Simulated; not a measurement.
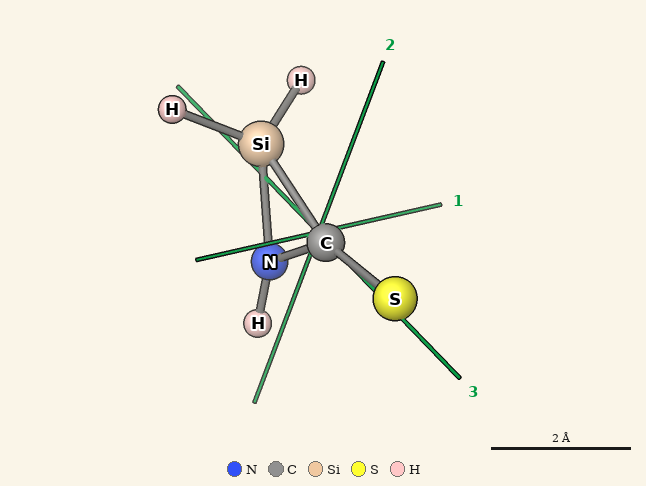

The three principal axes of inertia are drawn and numbered. Depth is shown by fading: the farther an atom, the more it takes the colour of the background. The geometry was computed by an optimisation with PBE0-D4/def2-TZVP. No frequency run is at hand to confirm it as a minimum. Masses are those of the most abundant isotopes; constants are for the rigid equilibrium geometry.

### Which line is the a axis (least moment of inertia), which b and which c?

a is line 3, b is line 2, c is line 1; the moments are 29.5, 196, 220 u Å².

### What kind of rotor is it, and what are its rotational constants in GHz?

An asymmetric top (Cs): A = 17.2, B = 2.57, C = 2.30 GHz. Ray's parameter κ is −0.96, close to the prolate limit.

Timing: the PBE0-D4/def2-TZVP run behind this (7 atoms in its input) took 18 s of wall time on 2 threads of Intel Xeon Platinum 8488C. The host was shared, and the program was a development build.
